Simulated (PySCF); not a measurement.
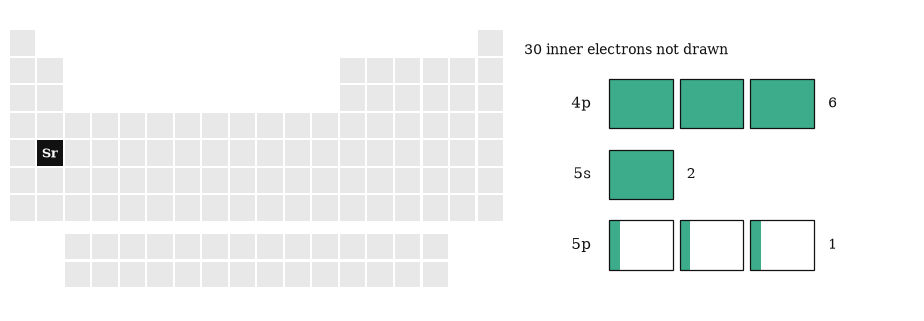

Left, the place of strontium in the periodic table; right, the outer shells of the nominal configuration: a box for each of the 2l + 1 orbitals, shaded by the share of the shell that is filled, with the electron count at the right.

## Run report: Sr⁻, atomic calculation

System: Sr⁻, configuration 1s2 2s2 2p6 3s2 3p6 3d10 4s2 4p6 5s2 5p1, multiplicity 2.
Method: unrestricted CCSD(T), def2-TZVPPD plus 2 even-tempered diffuse shells per l with ECP28, scalar-relativistic core potential (PySCF).

### The input
```python
from pyscf import gto, scf, dft, mp, cc
import basis_set_exchange as bse
txt = bse.get_basis("def2-TZVPPD", elements=["Sr"], fmt="nwchem", header=False, augment_diffuse=2)
cut = txt.index("\nECP")
mol = gto.M(atom="Sr 0 0 0", charge=-1, spin=1, symmetry="D2h",
            basis=gto.basis.parse(txt[:cut]),
            ecp={"Sr": gto.basis.parse_ecp(txt[cut:])})
mf = scf.UHF(mol)
mf.irrep_nelec = {'Ag': (2, 2), 'B1u': (1, 1), 'B2u': (2, 1), 'B3u': (1, 1)}
mf.kernel()
mycc = cc.CCSD(mf, frozen=4).run()
mycc.ccsd_t()
```

The script is an equivalent of what the driver set up; the driver started from orbitals of its own, so the log can be shorter than this script's would be, and it computed the properties (radii, ⟨L²⟩, response) afterwards. It held the occupations shell by shell, which the script's counts by irreducible representation don't always enforce.

Launched within a batch (the task file carries these settings):
```bash
OMP_NUM_THREADS=2 python <driver script> TASK.json OUT
```

### The program's output (extracts)
```
CC2 = 0
CCSD nocc = (np.int64(2), np.int64(1)), nmo = (54, 54)
frozen orbitals [[0, 1, 2, 3], [0, 1, 2, 3]]
max_cycle = 100
direct = 0
conv_tol = 1e-08
conv_tol_normt = 1e-06
diis_space = 8
diis_start_cycle = 0
Init t2, MP2 energy = -0.0200634324023021
Init E_corr(UCCSD) = -0.0200634324202056
cycle = 1  E_corr(UCCSD) = -0.0257469944863806  dE = -0.00568356207  norm(t1,t2) = 0.0902037
cycle = 2  E_corr(UCCSD) = -0.0279058809016727  dE = -0.00215888642  norm(t1,t2) = 0.0612617
cycle = 3  E_corr(UCCSD) = -0.0306168143999859  dE = -0.0027109335  norm(t1,t2) = 0.0490187
cycle = 4  E_corr(UCCSD) = -0.0309651080819746  dE = -0.000348293682  norm(t1,t2) = 0.0307298
cycle = 5  E_corr(UCCSD) = -0.0316688291395923  dE = -0.000703721058  norm(t1,t2) = 0.0149827
cycle = 6  E_corr(UCCSD) = -0.0311768891866277  dE = 0.000491939953  norm(t1,t2) = 0.00692354
cycle = 7  E_corr(UCCSD) = -0.0313105361624379  dE = -0.000133646976  norm(t1,t2) = 0.00513509
cycle = 8  E_corr(UCCSD) = -0.0313901099712187  dE = -7.95738088e-05  norm(t1,t2) = 0.0016858
cycle = 9  E_corr(UCCSD) = -0.0313789928580157  dE = 1.11171132e-05  norm(t1,t2) = 0.000377223
cycle = 10  E_corr(UCCSD) = -0.0313774264340322  dE = 1.56642398e-06  norm(t1,t2) = 0.000105697
cycle = 11  E_corr(UCCSD) = -0.031376591521595  dE = 8.34912437e-07  norm(t1,t2) = 4.39471e-05
cycle = 12  E_corr(UCCSD) = -0.0313766983162407  dE = -1.06794646e-07  norm(t1,t2) = 1.76276e-05
cycle = 13  E_corr(UCCSD) = -0.0313767113772788  dE = -1.30610381e-08  norm(t1,t2) = 8.29585e-06
cycle = 14  E_corr(UCCSD) = -0.0313766601421411  dE = 5.12351377e-08  norm(t1,t2) = 3.61076e-06
cycle = 15  E_corr(UCCSD) = -0.03137666880976  dE = -8.66761889e-09  norm(t1,t2) = 1.2094e-06
cycle = 16  E_corr(UCCSD) = -0.0313766687986616  dE = 1.10983861e-11  norm(t1,t2) = 4.96199e-07
UCCSD converged
E(UCCSD) = -30.37342234320028  E_corr = -0.0313766687986616
UCCSD(T) correction = -0.0011931195189616
```

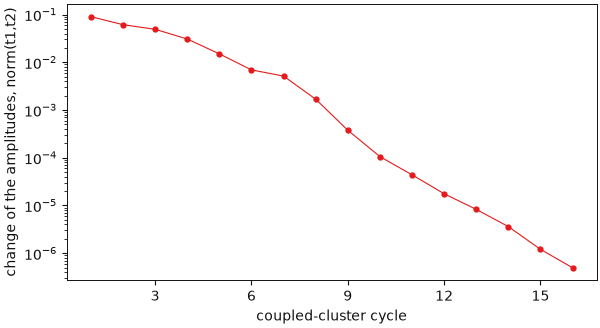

Convergence: change of the amplitudes, norm(t1,t2) against the coupled-cluster cycle. The residual falls at every step. It goes from 0.090 to 5.0×10⁻⁷ in 16 steps.

### Key numbers

- outcome: converged
- total energy (valence electrons, under a core potential): −30.374615 hartree
- CCSD correlation: −0.031377 hartree
- (T) correction: −0.001193 hartree
- CCSD energy: −30.373422 hartree
- T1 diagnostic: 0.193
- hardware: 2 threads of Arm Neoverse V1, 23 GiB of memory available, shared host
- wall time: 1.9 s (CPU time 3.5 s)

### Remarks

Limits: T1 above 0.03.
